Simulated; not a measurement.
```xyz
7
charge 0, multiplicity 1
Li    0.2368   -2.4799    0.2872
O    -0.2516   -1.8895    1.7209
S    -0.7464   -0.3933   -0.1592
C     0.3137    0.7542   -0.5331
H     1.2411    0.5535   -1.0643
H     0.1708    1.7762   -0.1898
H    -0.5946   -1.4720    2.5039
```

Describe the molecule in this file.

Formula CH3LiOS. The point group is C1. Coordination: 1 Li bent; 1 O linear; 1 S bent; 1 C trigonal planar.

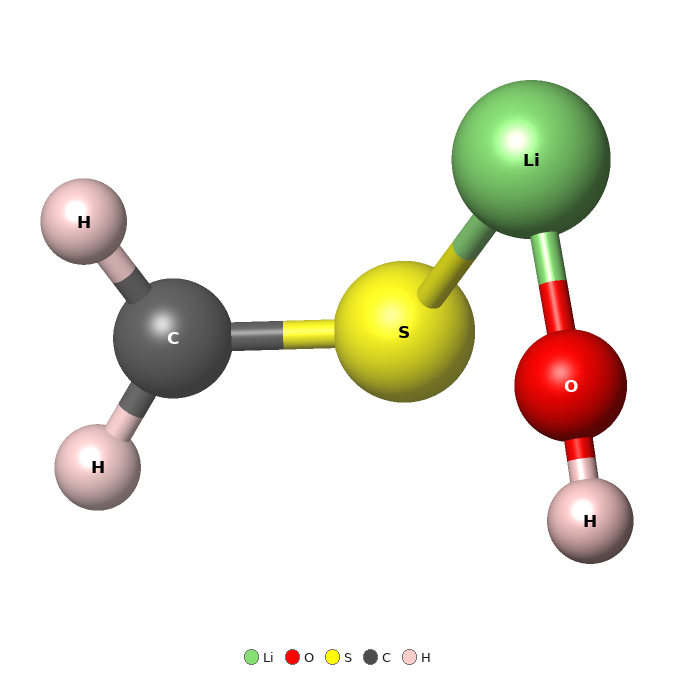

Figure made from data computed with an electronic-structure code.

Cost: the PBE0-D4/def2-TZVPP run behind this (7 atoms in its input) took 2.5 s of wall time on 2 threads of Arm Neoverse V1. The host was shared, so the time is rough. The program was a development build.
